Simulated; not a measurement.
Single-point calculation, with input and output: BrF

- system: BrF
- method: PBE/pcseg-1, RKS, dispersion D3(BJ)-ATM

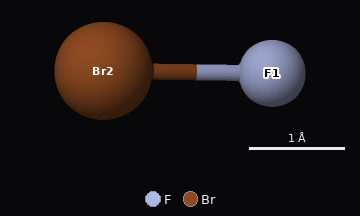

*The structure (ball-and-stick view, seen at a tilt; atoms are numbered from 1 in the order of the input).*

Bond lengths as drawn: Br–F 1.80 Å.

**Input**
```yaml
crystal:
  periodic: [false, false, false]
  atoms:
    - {symbol: F, position_ang: [0.000000, 0.000000, -0.899970]}
    - {symbol: Br, position_ang: [0.000000, 0.000000, 0.899970]}
basis:
  gaussian:
    orbitals: pcseg-1.json
hamiltonian:
  xc: {name: PBE}
  dispersion: d3bjatm
```

Machine: 1 thread of Intel Xeon @ 2.50GHz (Skylake/Cascade Lake), 189 GiB of memory available, shared host.

Launched with:
```bash
dft run run.yaml --threads 1 --pin off --max-ram 2610MiB --events-out events.jsonl --progress --plain --runs-dir runs
```

**What the program printed**
```
Functional definition: PBE
  name "PBE"
  parameter kappa = 0.804
  parameter beta = 0.06672455060314922
  exchange = pbe_x(kappa = kappa, mu = beta*pi^2/3)
  correlation = pbe_c(beta = beta)
472 factors; their error is unknown
mean field evaluation 1: about -72738.6440 eV, gradient 2.8e1 eV
mean field evaluation 2: about -72728.1680 eV, gradient 8.0e1 eV
mean field evaluation 4: about -72740.0011 eV, gradient 2.1e0 eV
mean field evaluation 8: about -72739.9983 eV, gradient 9.8e-3 eV
mean field -72739.99827728 eV, -2673.1456317484 hartree, gradient 8.3e-6 eV, S^2 0.000000; 0 other end points of the search recorded, 0 dependent functions left out
reference -72739.99829349 eV, -2673.1456323440 hartree; 22, 22 occupied and 19, 19 virtual orbitals, 472 factors
Total energy: -72740.01059895 eV, -2673.1460845616 hartree
```

**Key numbers**

| quantity | value |
| --- | --- |
| outcome | converged |
| total energy | −2673.146085 hartree |
| SCF energy | −2673.145632 hartree |
| dispersion energy | −0.000452 hartree |
| basis functions | 41 |
| SCF solution under orbital rotations | stable |
| wall time | 1.2 s |
| peak memory | 0.085 GiB |
